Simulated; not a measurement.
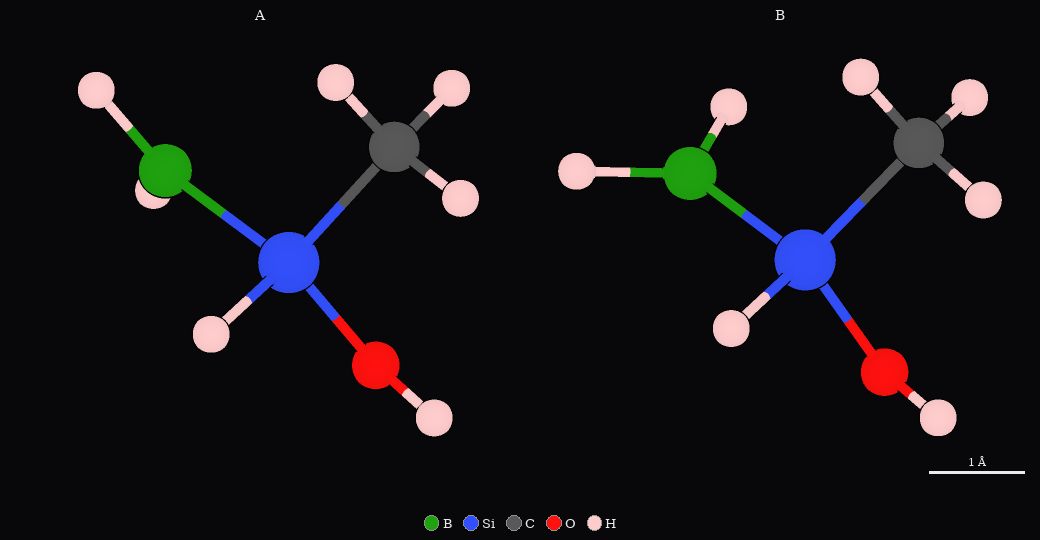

Two geometries of CH₇BOSi (coarse preliminary run), drawn at one scale. One is the start of a relaxation, the other its converged end. Style: ball-and-stick. Shown at a tilt.

Theory: RKS PBE-D4/def2-SVP. Set-up: force threshold 0.03 eV/Å; at most 200 steps.

### Which geometry has the lower energy?

Structure A is the relaxed one. The start comes from a force field. After 17 accepted moves (19 points after the start) the energy has fallen by 8.37 kcal/mol. The largest force component goes from 1.8 to 0.014 eV/Å. The line search rejected the trial steps at points 8, 18 of the run, counted from 0. The forces were under the threshold at step 10 (counted from 0), but the run went on from there. An H atom moves most after the best rigid fit: 1.12 Å. By element the largest moves are H 1.12 Å, O 0.16 Å, C 0.14 Å, B 0.12 Å, Si 0.06 Å. Near-neighbour distances that change, for instance: B–Si 1.883 → 2.006 Å, C–H 1.079 → 1.109 Å, H–O 0.947 → 0.973 Å, H–Si 1.501 → 1.522 Å. Among the angles between lasting bonds that change: H–C–H 115.1° → 108.3°, Si–O–H 108.8° → 114.6°, Si–B–H 123.9° → 118.7°. Among other motions, groups turn about B–Si by about 65°. Cost: 2.5 min on 2 threads of AMD EPYC, on a shared host.
